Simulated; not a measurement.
# zigzag WS2 nanoribbon (N = 3, bare edges): bands by functional and under strain

Aim: is the zigzag WS2 nanoribbon (N = 3, bare edges) a metal or a semiconductor?

Main program and level: unnamed code; DFT PBE, plane waves, PAW; relaxation of a wire's period, in the first sound run; inputs show where later runs differ.

## 1. The starting structure

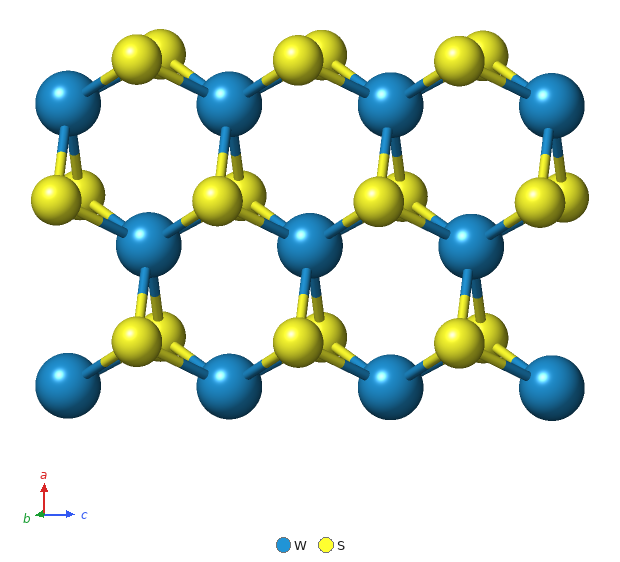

The starting structure, seen from the side, with the c axis across the page (tungsten blue, sulfur yellow). 1×1×3 cells are drawn. Some periodic images of atoms are drawn too.

The cell holds 9 atoms: 3 W and 6 S. Its edges and angles: a = 13.426 Å, b = 10.140 Å, c = 3.180 Å, α = 90.0°, β = 90.0°, γ = 90.0°. Vacuum lies along a and b. The structure's axis is c.

## 2. Relaxation of atoms and period

Band widths follow the bond lengths, so the wire is relaxed first. The atoms and the third cell vector are free; the box across stays fixed as vacuum. Moments are seeded so that a magnetic state can form if it lies lower. A Fermi-Dirac smearing is set since the result may be a metal. The pressure printed is a third of the stress's trace over the whole box, vacuum included; only the stress along the axis is relaxed.

Input file input.yaml:

```yaml
crystal:
  lattice:
    - [13.426, 0.0, 0.0]
    - [0.0, 10.14, 0.0]
    - [0.0, 0.0, 3.18]
  atoms:
    - { symbol: W, position: [0.260688217, 0.5, 0.0], spin: 0.6 }
    - { symbol: S, position: [0.534183503, 0.654832347, 0.0] }
    - { symbol: S, position: [0.534183503, 0.345167653, 0.0] }
    - { symbol: W, position: [0.670931146, 0.5, 0.0], spin: 0.6 }
    - { symbol: S, position: [0.329062038, 0.654832347, 0.5] }
    - { symbol: S, position: [0.329062038, 0.345167653, 0.5] }
    - { symbol: W, position: [0.465809682, 0.5, 0.5] }
    - { symbol: S, position: [0.739304968, 0.654832347, 0.5] }
    - { symbol: S, position: [0.739304968, 0.345167653, 0.5] }
magnetization:
  spin_polarized: true
kpoints:
  mp_grid: { grid: [1, 1, 26] }
scf:
  occupations: { method: fermi_dirac, width: 0.05 }
hamiltonian:
  xc: pbe
relax:
  cell: { fix: [a, b, alpha, beta, gamma] }
  max_steps: 60
```

On the command line:

```bash
> dft run input.yaml --threads 8 --pin off --max-ram 16384MiB --backend cpu --events-out ev --progress --plain --runs-dir out
```

Numbers of over 12 decimals in the logs are rounded to 6 here.

Log:

```text
Engine: dft, x86_64-unknown-linux-gnu
Pseudopotentials: kind: paw
Pseudopotential: W, paw, valence charge 14, recommended cutoff 420 eV (normal), W.paw
Pseudopotential: S, paw, valence charge 6, recommended cutoff 420 eV (normal), S.paw
Functional definition: PBE
  parameter kappa = 0.804
  parameter beta = 0.066725
  exchange = pbe_x(kappa = kappa, mu = beta*pi^2/3)
  correlation = pbe_c(beta = beta)
Crystal: 9 atoms, lattice volume = 432.924 Å³
Basis set: ecut = 420 eV, 8479 PW (Γ), exchange–correlation on 180×144×48 points (8 copies of the dense FFT grid, shifted against one another)
Bands: 49, of which v1, the nominal top of the filled ones, is band 39 counted from 1 (38 counted from 0)
Symmetry: 4 space group operations
Space group: Pmm2 (ITA 25), of the structure as read, at distance tolerance 7.6e-5 Å
Magnetic group: BNS 25.57 (UNI 155), of the structure as read, at distance tolerance 7.6e-5 Å
k-points: 14 of 26
Non-local potential: W, projectors of the file, l = 0: 3, l = 1: 2, l = 2: 2, l = 3: 1
Non-local potential: S, projectors of the file, l = 0: 2, l = 1: 2, l = 2: 2
PAW form: soft (Blöchl's): semilocal exchange-correlation on the pseudo side does not see the compensation charge
PAW one-centre angular grid: W, 590 points (default); XC on 64 Gauss nodes
PAW one-centre angular grid: S, 110 points (default); XC on 64 Gauss nodes
Initial density: superposition of atomic densities (neutral atoms: chi_scale 0, normalization atom)
Starting moments: Σ|m| = 1.2 μB on 2 of 9 sites
Initial wavefunctions: pseudopotential atomic-orbital guess
Functional: x = pbe(κ = 0.804, μ = 0.219515), c = pbe(β = 0.066725)
SCF iter   1: F=—  HF=-36571.986503 eV  |F-HF|=—  |Δ(HF+E_count)|=         —  Δρ=1.77e-2 (↑1.77e-2 ↓1.67e-2)  dr2=1.27e1  dr2_m=3.56e-2  M=0.513 μB ∫|m|=0.898 μB  β_m=0.30  ethr=3.10e-3  ⟨swp⟩=9.5  Hψ=6538  notcnv=0
Mixer restart at iter 1: flushing history
preconditioner: auto → LDOS  [metal: Δε(μ)=0.002 eV  Ē_g=8.119 eV  σ=0.050 eV  W_gap=0.01  n_scr=52 (ndim 8)  ℏωp=13.1 eV  f_vac=0.520  D(μ)=2.09/eV (n_scr^D=8)]
spin=Collinear: LDOS preconditioning applied to the charge; magnetization (m = ρ↑ − ρ↓) channel mixes plain (no charge-response kernel on spin).
SCF iter   2: F=—  HF=-36569.806829 eV  |F-HF|=—  |Δ(HF+E_count)|=    2.18e0  Δρ=1.02e-2 (↑1.02e-2 ↓9.69e-3)  dr2=3.66e0  dr2_m=2.69e-2  M=0.395 μB ∫|m|=0.839 μB  β_m=0.42  ethr=3.10e-3  ⟨swp⟩=3.0  Hψ=2648  notcnv=0  defer=56
SCF iter   3: F=—  HF=-36569.404184 eV  |F-HF|=—  |Δ(HF+E_count)|=   4.03e-1  Δρ=5.81e-3 (↑5.81e-3 ↓5.08e-3)  dr2=1.51e0  dr2_m=1.02e-2  M=0.461 μB ∫|m|=0.814 μB  β_m=0.58  ethr=3.10e-3  ⟨swp⟩=3.0  Hψ=2320  notcnv=0  defer=59
SCF iter   4: F=—  HF=-36569.394443 eV  |F-HF|=—  |Δ(HF+E_count)|=   9.74e-3  Δρ=2.87e-3 (↑2.25e-3 ↓2.87e-3)  dr2=1.80e-1  dr2_m=6.22e-3  M=0.545 μB ∫|m|=0.861 μB  β_m=0.64  ethr=1.93e-3  ⟨swp⟩=1.8  Hψ=1518  notcnv=0  defer=66
SCF iter   5: F=—  HF=-36569.442653 eV  |F-HF|=—  |Δ(HF+E_count)|=         —  Δρ=1.87e-3 (↑1.76e-3 ↓1.87e-3)  dr2=1.29e-1  dr2_m=4.77e-3  M=0.605 μB ∫|m|=0.876 μB  β_m=0.64  ethr=2.31e-4  ⟨swp⟩=2.8  Hψ=2131  notcnv=0  defer=77
SCF iter   6: F=—  HF=-36569.447276 eV  |F-HF|=—  |Δ(HF+E_count)|=   4.62e-3  Δρ=1.41e-3 (↑6.02e-4 ↓1.41e-3)  dr2=6.52e-2  dr2_m=1.99e-3  M=0.643 μB ∫|m|=0.941 μB  β_m=0.58  ethr=1.66e-4  ⟨swp⟩=2.0  Hψ=1886  notcnv=0  defer=77
SCF iter   7: F=—  HF=-36569.448418 eV  |F-HF|=—  |Δ(HF+E_count)|=   1.14e-3  Δρ=9.83e-4 (↑4.75e-4 ↓9.83e-4)  dr2=2.58e-2  dr2_m=1.34e-3  M=0.659 μB ∫|m|=0.985 μB  β_m=0.74  ethr=8.36e-5  ⟨swp⟩=2.0  Hψ=1807  notcnv=0  defer=77
SCF iter   8: F=—  HF=-36569.451902 eV  |F-HF|=—  |Δ(HF+E_count)|=   3.48e-3  Δρ=6.63e-4 (↑6.63e-4 ↓2.33e-4)  dr2=7.25e-3  dr2_m=6.62e-4  M=0.663 μB ∫|m|=1.112 μB  β_m=0.87  ethr=3.31e-5  ⟨swp⟩=2.0  Hψ=1527  notcnv=0  defer=77
SCF iter   9: F=—  HF=-36569.453585 eV  |F-HF|=—  |Δ(HF+E_count)|=   1.68e-3  Δρ=5.70e-4 (↑5.70e-4 ↓2.72e-4)  dr2=4.69e-3  dr2_m=5.55e-4  M=0.632 μB ∫|m|=1.197 μB  β_m=0.60  ethr=9.30e-6  ⟨swp⟩=2.0  Hψ=2048  notcnv=0  defer=77
SCF iter  10: F=—  HF=-36569.455100 eV  |F-HF|=—  |Δ(HF+E_count)|=         —  Δρ=3.37e-4 (↑3.37e-4 ↓3.09e-4)  dr2=7.22e-4  dr2_m=3.80e-4  M=0.575 μB ∫|m|=1.300 μB  β_m=0.86  ethr=6.01e-6  ⟨swp⟩=2.0  Hψ=2072  notcnv=0  defer=74
SCF iter  11: F=—  HF=-36569.455120 eV  |F-HF|=—  |Δ(HF+E_count)|=   2.03e-5  Δρ=1.55e-4 (↑1.16e-4 ↓1.55e-4)  dr2=2.66e-4  dr2_m=5.86e-5  M=0.566 μB ∫|m|=1.338 μB  β_m=0.83  ethr=9.25e-7  ⟨swp⟩=2.9  Hψ=2328  notcnv=0  defer=73
SCF iter  12: F=—  HF=-36569.455195 eV  |F-HF|=—  |Δ(HF+E_count)|=   7.52e-5  Δρ=6.81e-5 (↑6.81e-5 ↓6.04e-5)  dr2=5.89e-5  dr2_m=1.09e-5  M=0.564 μB ∫|m|=1.312 μB  β_m=0.71  ethr=3.41e-7  ⟨swp⟩=2.0  Hψ=2327  notcnv=0  defer=73
SCF iter  13: F=—  HF=-36569.455196 eV  |F-HF|=—  |Δ(HF+E_count)|=   9.30e-7  Δρ=3.98e-5 (↑3.98e-5 ↓3.73e-5)  dr2=2.77e-6  dr2_m=5.50e-6  M=0.564 μB ∫|m|=1.313 μB  β_m=0.77  ethr=7.55e-8  ⟨swp⟩=2.0  Hψ=2039  notcnv=0  defer=73
SCF iter  14: F=—  HF=-36569.455199 eV  |F-HF|=—  |Δ(HF+E_count)|=   2.64e-6  Δρ=6.37e-6 (↑6.17e-6 ↓6.37e-6)  dr2=6.60e-7  dr2_m=9.15e-8  M=0.563 μB ∫|m|=1.316 μB  β_m=0.75  ethr=3.56e-9  ⟨swp⟩=3.0  Hψ=2839  notcnv=0  defer=73
SCF iter  15: F=—  HF=-36569.455199 eV  |F-HF|=—  |Δ(HF+E_count)|=   6.47e-8  Δρ=2.61e-6 (↑2.61e-6 ↓2.32e-6)  dr2=5.14e-8  dr2_m=1.62e-8  M=0.563 μB ∫|m|=1.316 μB  β_m=0.72  ethr=8.46e-10  ⟨swp⟩=2.0  Hψ=2071  notcnv=0  defer=73
SCF iter  16: F=—  HF=-36569.455199 eV  |F-HF|=—  |Δ(HF+E_count)|=   2.29e-8  Δρ=5.66e-7 (↑5.66e-7 ↓5.38e-7)  dr2=9.66e-9  dr2_m=4.93e-10  M=0.563 μB ∫|m|=1.316 μB  β_m=0.78  ethr=6.59e-11  ⟨swp⟩=2.2  Hψ=2398  notcnv=0  defer=73
SCF iter  17: F=-36569.455199 eV  HF=-36569.455199 eV  |F-HF|=2.84e-9  |Δ(HF+E_count)|=   5.28e-9  Δρ=3.67e-7 (↑1.93e-7 ↓3.67e-7)  dr2=3.62e-9  dr2_m=1.02e-10  M=0.563 μB ∫|m|=1.316 μB  ethr=1.24e-11  ⟨swp⟩=2.0  Hψ=4422  notcnv=0
SCF 1 converged in 17 iterations: F = -36569.455199 eV  dr2 = 3.62e-9
  greatest PAW one-centre occupation: 1.000 electrons in one spin orbital (limit 2), on the W atom at site 3 (counted from 0), in its partial waves of l = 0
relax step   1: F+E_penalty+E_count = -36569.45519911 eV  Δ(F+E_penalty+E_count) = +0.000e0 eV  max|allowed force component| = 1.812e0 eV/Å  Δτ_max = 0.0000 Å  P = -1.181 GPa  Ω = 432.924 Å³  fix = [a, b, alpha, beta, gamma]  reactions: a -0.171, b -0.731 GPa  (17 SCF iters, dr2 threshold 1.00e-7 eV, accepted)
Crystal: 9 atoms, lattice volume = 419.652 Å³
[...]
relax step   5: F+E_penalty+E_count = -36569.77228484 eV  Δ(F+E_penalty+E_count) = -1.149e-2 eV  max|allowed force component| = 1.801e-1 eV/Å  Δτ_max = 0.0294 Å  P = -0.044 GPa  Ω = 423.989 Å³  energy of the carried Pulay correction = +5.395e-4 eV  fix = [a, b, alpha, beta, gamma]  reactions: a -0.189, b +0.107 GPa  (13 SCF iters, accepted)
[...]
relax step   6: F+E_penalty+E_count = -36569.77122282 eV  Δ(F+E_penalty+E_count) = +1.062e-3 eV  max|allowed force component| = 2.129e-1 eV/Å  Δτ_max = 0.0774 Å  P = +0.003 GPa  Ω = 423.747 Å³  energy of the carried Pulay correction = +5.543e-4 eV  fix = [a, b, alpha, beta, gamma]  (11 SCF iters, dr2 threshold 9.00e-7 eV, rejected (line search))
[...]
relax step   7: F+E_penalty+E_count = -36569.77930192 eV  Δ(F+E_penalty+E_count) = -7.017e-3 eV  max|allowed force component| = 6.784e-2 eV/Å  Δτ_max = 0.0379 Å  P = +0.007 GPa  Ω = 423.923 Å³  energy of the carried Pulay correction = +5.435e-4 eV  fix = [a, b, alpha, beta, gamma]  reactions: a -0.040, b +0.029 GPa  (15 SCF iters, accepted)
[...]
relax step   8: F+E_penalty+E_count = -36569.77992520 eV  Δ(F+E_penalty+E_count) = -6.233e-4 eV  max|allowed force component| = 1.689e-2 eV/Å  Δτ_max = 0.0116 Å  P = -0.002 GPa  Ω = 424.043 Å³  energy of the carried Pulay correction = +5.362e-4 eV  fix = [a, b, alpha, beta, gamma]  reactions: a -0.076, b +0.041 GPa  (12 SCF iters, dr2 threshold 2.88e-7 eV, accepted)
[...]
relax step   9: F+E_penalty+E_count = -36569.78002697 eV  Δ(F+E_penalty+E_count) = -1.018e-4 eV  max|allowed force component| = 5.786e-3 eV/Å  Δτ_max = 0.0041 Å  P = +0.001 GPa  Ω = 424.235 Å³  energy of the carried Pulay correction = +5.245e-4 eV  fix = [a, b, alpha, beta, gamma]  reactions: a -0.046, b +0.050 GPa  (11 SCF iters, dr2 threshold 1.78e-8 eV, accepted)
Initial wavefunctions: pseudopotential atomic-orbital guess (no wavefunctions were taken with the density)
iter 1 solved again at ethr=3.35e-7 eV; its pass at ethr=3.10e-3 eV (dr2=2.61e-4 eV) is discarded
SCF iter   1: F=—  HF=-36569.779412 eV  |F-HF|=—  |Δ(HF+E_count)|=         —  Δρ=1.14e-5 (↑1.14e-5 ↓1.13e-5)  dr2=3.81e-7  dr2_m=7.25e-10  M=0.612 μB ∫|m|=0.957 μB  β_m=0.65  ethr=3.35e-7  ⟨swp⟩=4.0  Hψ=10540  notcnv=0
preconditioner: auto → LDOS  [metal: Δε(μ)=0.026 eV  Ē_g=7.648 eV  σ=0.050 eV  W_gap=0.13  n_scr=38 (ndim 8)  ℏωp=13.2 eV  f_vac=0.535  D(μ)=4.51/eV (n_scr^D=20)]
spin=Collinear: LDOS preconditioning applied to the charge; magnetization (m = ρ↑ − ρ↓) channel mixes plain (no charge-response kernel on spin).
SCF iter   2: F=—  HF=-36569.779527 eV  |F-HF|=—  |Δ(HF+E_count)|=   1.15e-4  Δρ=3.89e-6 (↑3.89e-6 ↓3.86e-6)  dr2=3.99e-8  dr2_m=2.47e-10  M=0.612 μB ∫|m|=0.957 μB  β_m=0.60  ethr=4.88e-10  ⟨swp⟩=3.1  Hψ=3086  notcnv=0
SCF iter   3: F=—  HF=-36569.779527 eV  |F-HF|=—  |Δ(HF+E_count)|=   3.45e-8  Δρ=6.37e-7 (↑6.34e-7 ↓6.37e-7)  dr2=1.86e-9  dr2_m=1.30e-10  M=0.612 μB ∫|m|=0.957 μB  β_m=0.62  ethr=5.12e-11  ⟨swp⟩=2.2  Hψ=2249  notcnv=0
SCF iter   4: F=—  HF=-36569.779527 eV  |F-HF|=—  |Δ(HF+E_count)|=   1.35e-9  Δρ=2.02e-7 (↑2.02e-7 ↓1.94e-7)  dr2=3.99e-10  dr2_m=5.31e-11  M=0.612 μB ∫|m|=0.957 μB  β_m=0.66  ethr=2.38e-12  ⟨swp⟩=2.6  Hψ=2677  notcnv=0
SCF iter   5: F=—  HF=-36569.779527 eV  |F-HF|=—  |Δ(HF+E_count)|=  1.38e-10  Δρ=8.72e-8 (↑8.72e-8 ↓8.16e-8)  dr2=4.71e-11  dr2_m=1.83e-11  M=0.612 μB ∫|m|=0.957 μB  β_m=0.68  ethr=1.00e-12  ⟨swp⟩=2.0  Hψ=1957  notcnv=0
SCF iter   6: F=-36569.779527 eV  HF=-36569.779527 eV  |F-HF|=1.46e-11  |Δ(HF+E_count)|=  7.28e-12  Δρ=4.53e-8 (↑4.53e-8 ↓3.34e-8)  dr2=8.99e-12  dr2_m=4.99e-12  M=0.612 μB ∫|m|=0.957 μB  ethr=1.00e-12  ⟨swp⟩=3.3  Hψ=4771  notcnv=0
SCF 10 converged in 6 iterations: F = -36569.779527 eV  dr2 = 8.99e-12
relax step  10: F+E_penalty+E_count = -36569.77952703 eV  Δ(F+E_penalty+E_count) = +4.999e-4 eV  max|allowed force component| = 5.891e-3 eV/Å  Δτ_max = 0.0000 Å  P = +0.000 GPa  Ω = 424.235 Å³  fix = [a, b, alpha, beta, gamma]  reactions: a -0.046, b +0.050 GPa  stress off target by 2.71e-3 GPa on what of the cell is left free  SCF on the basis re-selected at this cell (its energy is not comparable with the rows above)  (6 SCF iters)
basis re-selected at this cell: Δ(F+E_penalty+E_count) = +4.999e-4 eV, ΔP = -0.000 GPa vs the last step (what re-selecting the basis moved, of the pressure what is left beyond the Pulay correction that the steps carried, after the strain that the cell walked since its last selection, with what the two solves' SCF thresholds leave and, on support functions, any second-order correction that the steps lacked; it is no m [...]
SCF converged after 6 iterations
Magnetization: 0.6123 μB (39.3062 up, 38.6938 down)
Absolute magnetization: 0.9574 μB (∫|ρ↑−ρ↓|, with the PAW one-centre terms)
Spin contamination: 0.1350 ħ² per cell (⟨S²⟩ above its minimum at these occupations)
Per-site moments (μB) at R_I (Å): [(0.292355, 0.977799), (0.00388003, 0.995851), (0.00388003, 0.995851), (0.018900, 0.982950), (-0.00154189, 0.977799), (-0.00154189, 0.977799), (0.050188, 0.995851), (-0.045098, 0.982950), (-0.045098, 0.982950)]
Free energy (F): -36569.779527 eV
Harris-Foulkes:  -36569.779527 eV  (|F-HF|=1.46e-11)
Internal energy: -36569.741776 eV  (E = F + TS)
E sigma→0 (E₀):  -36569.760651 eV
Entropy (-TS):   -0.037752 eV (-4.195 meV/atom)
Fermi energy:    1.057263 eV
--- Per-component energies (eV) ---
  E_band       = -1358.135353
  E_kinetic    = 1989.012619
  E_local      = -19800.763106  (includes V_loc(G=0)·N_el)
  E_nonlocal   = 173.989842
  E_hartree    = 8960.560921
  E_xc         = -1380.114652
  E_vxc        = -1236.314563  (∫ρ·V_xc dr)
  E_paw        = -29289.387634  (= ΣΔE_a)
  E_vpaw       = -405.181738  (= ΣTr[D̂ρ^β])
  E_aug_tail   = -0.000176  (compensation charges beyond the density's cutoff)
  E_ewald      = 2776.960411
  E_smearing   = -0.037752  (= −TS)
  E_closure    = -0.000000  (closes the sum)
  Σ components = -36569.779527   (vs F -36569.779527, Δ=0.00e0)
--- Forces (eV/Å), atoms counted from 1 ---
  atom   1  W     -0.00589048     0.00000000     0.00000000
  atom   2  S      0.00357749     0.00199072     0.00000000
  atom   3  S      0.00357749    -0.00199072     0.00000000
  atom   4  W     -0.00329477     0.00000000     0.00000000
  atom   5  S      0.00118326     0.00515310     0.00000000
  atom   6  S      0.00118326    -0.00515310     0.00000000
  atom   7  W     -0.00471689     0.00000000     0.00000000
  atom   8  S      0.00219238     0.00191520     0.00000000
  atom   9  S      0.00219238    -0.00191520     0.00000000
  max |Σ_I F_I| component: 4.13e-6 eV/Å
--- Stress (GPa, compression-positive) ---
       -0.046171       0.000000       0.000000
        0.000000       0.050288       0.000000
        0.000000       0.000000      -0.002708
  P = ⅓ Tr σ = 0.0005 GPa (0.005 kbar)
--- Relaxed structure (9 steps of the walk, 7 accepted, 1 SCFs on fresh bases) ---
  F+E_penalty+E_count = -36569.77952703 eV   max|allowed force component| = 5.891e-3 eV/Å   (the final SCF, on the basis selected at the relaxed cell)
  cell:  # Å, volume = 424.2353 Å³
    - [13.426, 0.0, 0.0]
    - [0.0, 10.14, 0.0]
    - [0.0, 0.0, 3.116177]
  atoms:
    - { symbol: W, position: [0.278212, 0.5, 0.0] }
    - { symbol: S, position: [0.532831, 0.653021, 0.0] }
    - { symbol: S, position: [0.532831, 0.346979, 0.0] }
    - { symbol: W, position: [0.673439, 0.5, 0.0] }
    - { symbol: S, position: [0.319134, 0.667636, 0.5] }
    - { symbol: S, position: [0.319134, 0.332364, 0.5] }
    - { symbol: W, position: [0.458606, 0.5, 0.5] }
    - { symbol: S, position: [0.744172, 0.651141, 0.5] }
    - { symbol: S, position: [0.744172, 0.348859, 0.5] }
```

Elapsed: 99 s, on 8 threads of Intel Xeon Platinum 8488C (Sapphire Rapids), shared host; peak memory 1.5 GiB.

The steps of the relaxation:

```tsv
step	energy less that of the first step (eV)	largest force component (eV/Å)	pressure (GPa)	volume (Å³)
1	0.0000	1.8119	-1.18	432.92
2	-0.2324	0.7471	0.75	419.65
3	-0.3056	0.1539	-0.02	424.26
4	-0.2945	0.7244	-0.41	423.94
5	-0.3171	0.1801	-0.04	423.99
6	-0.3160	0.2129	0.00	423.75
7	-0.3241	0.0678	0.01	423.92
8	-0.3247	0.0169	0.00	424.04
9	-0.3248	0.0058	0.00	424.24
10*	-0.3243	0.0059	0.00	424.24
```

Relaxation steps marked * repeat the geometry before them on a plane-wave basis chosen anew for their cell, so energy and pressure can jump there. Relaxation steps 4, 6 were tried and not accepted.

The run keeps the 4 symmetry operations that it works with, so distortions that break them were not tested.

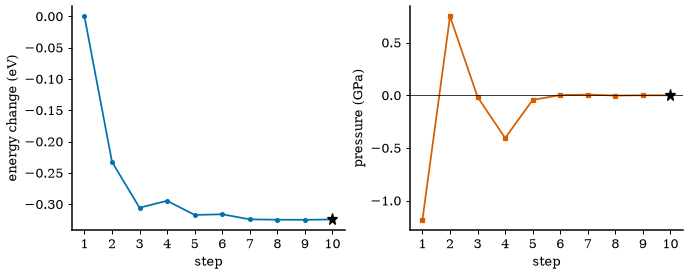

Energy and pressure along the relaxation. Stars mark steps on a basis chosen anew.

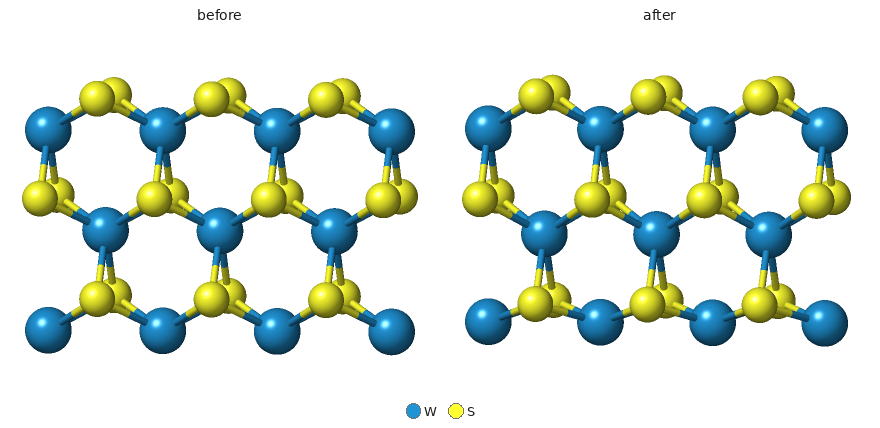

Before and after, at one scale.

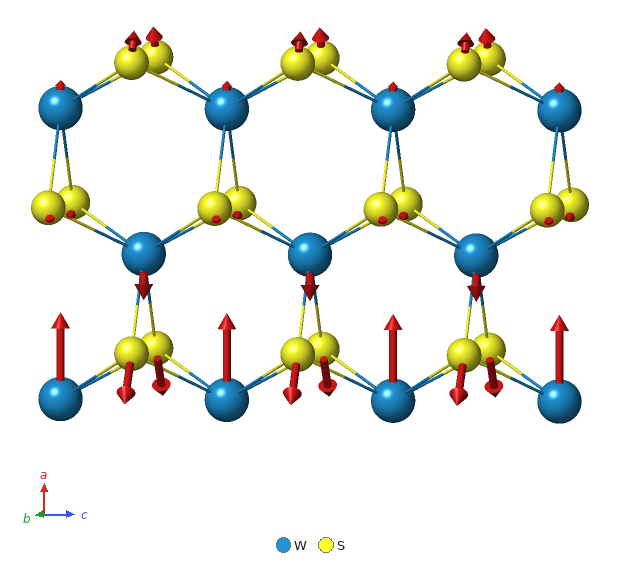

Displacements in the relaxation, exaggerated, measured against the changing cell; the longest in the cell stands for 0.24 Å. 1×1×3 cells are drawn. Some periodic images of atoms are drawn too.

```tsv
cell as run	before	after	change
c (Å)	3.180	3.116	-2.0 %
```

The atoms that moved most (Å, along periodic axes as changes of fractional coordinates times the final cell, across vacuum about the mean position):

```tsv
atom	dx	dy	dz	length
W1	0.235	0.000	0.000	0.235
S5	-0.133	0.130	0.000	0.186
S6	-0.133	-0.130	0.000	0.186
W7	-0.097	0.000	0.000	0.097
S9	0.065	0.037	0.000	0.075
S8	0.065	-0.037	0.000	0.075
W4	0.034	0.000	0.000	0.034
S3	-0.018	0.018	0.000	0.026
```

This step gave:

* energy at zero smearing: -36569.7607 eV
* total moment: 0.6123 μB
* absolute moment: 0.9574 μB
* cell length along the wire: 3.116 Å

Site moment by atom:

```tsv
atom	site moment (μB)
W1	0.292
S2	0.004
S3	0.004
W4	0.019
S5	-0.002
S6	-0.002
W7	0.050
S8	-0.045
S9	-0.045
```

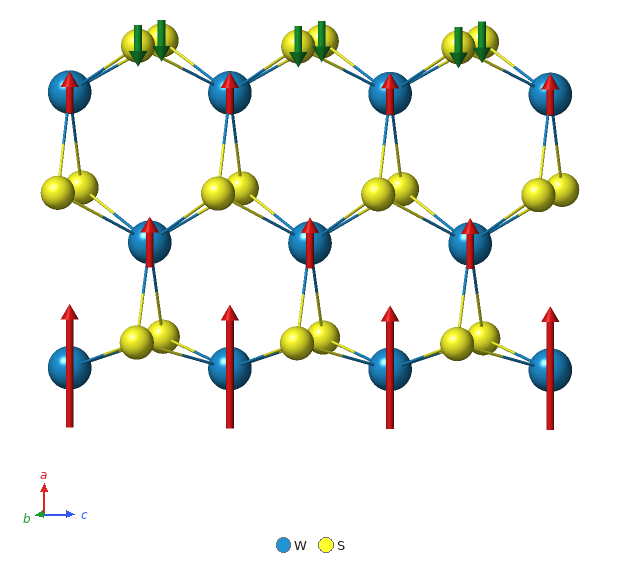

Site moment as arrows, the longest 0.292 μB. Up and down stand for the sign. Arrows give size and sign along the axis of quantisation, drawn up and down the page. Each arrow also spans its atom, so small moments look longer than they are. The two directions have two colours. 1×1×3 cells are drawn. Some periodic images of atoms are drawn too.

The cell's length comes to 3.116 Å with an absolute moment of 0.96 μB a cell.

(Continued in part 2 of 5.)

[Logs are printed without paths, hosts, clocks, repeated set-up lines and the standing remarks that a program may print on its own settings, such as how far it seeks lower states.]

[Hosts, paths, dates, database ids (printed as entryN), source tags and the programs' standing remarks are cut or masked in the printed files.]
